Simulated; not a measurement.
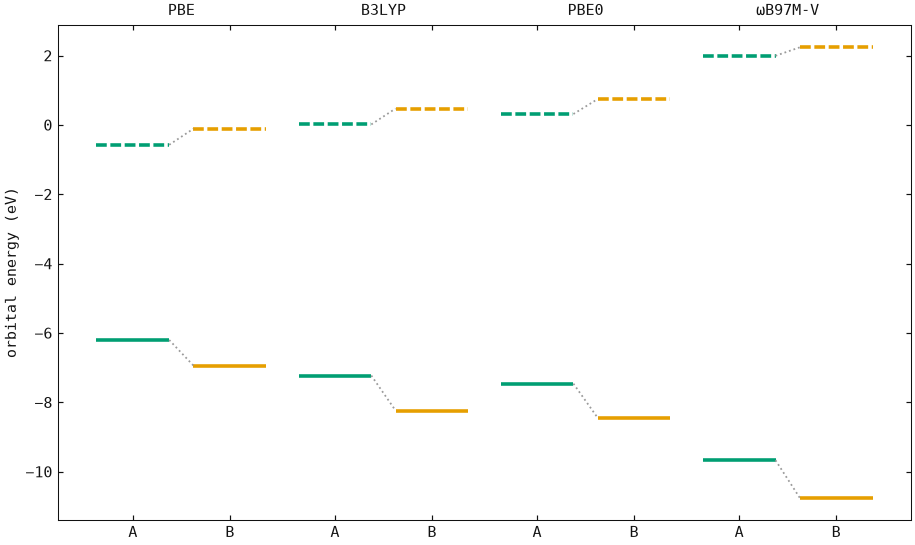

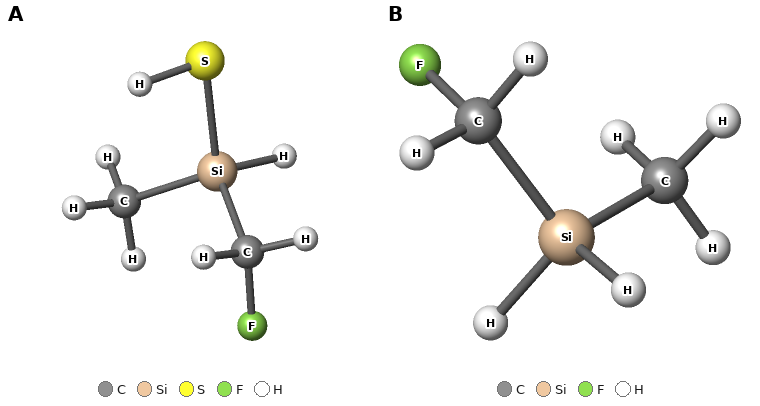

One change: A, C₂H₇FSSi (SMILES C[Si@@H](S)CF), becomes B, C₂H₇FSi (SMILES C[SiH2]CF). SH on Si is replaced by H. HOMO (solid) and LUMO (dashed) computed in def2-TZVPP at PBE0-D4/def2-TZVP geometries, both minima by their frequencies, gas phase. Empty levels above zero depend strongly on the basis.

What does the change do to HOMO and LUMO?

PBE: the HOMO falls by 0.74 eV, the LUMO rises by 0.46 eV, and the separation goes from 5.63 to 6.83 eV. B3LYP: the HOMO falls by 1.01 eV, the LUMO rises by 0.46 eV, and the separation goes from 7.24 to 8.71 eV. PBE0: the HOMO falls by 0.98 eV, the LUMO rises by 0.43 eV, and the separation goes from 7.78 to 9.19 eV. ωB97M-V: the HOMO falls by 1.08 eV, the LUMO rises by 0.24 eV, and the separation goes from 11.66 to 12.99 eV.

Do the functionals agree on the effect?

They agree on the direction for both levels; the HOMO shift lies between −1.08 and −0.74 eV and the LUMO shift between 0.24 and 0.46 eV, while the separations themselves differ by up to 6.2 eV between functionals.

Note: one conformer of each flexible molecule.
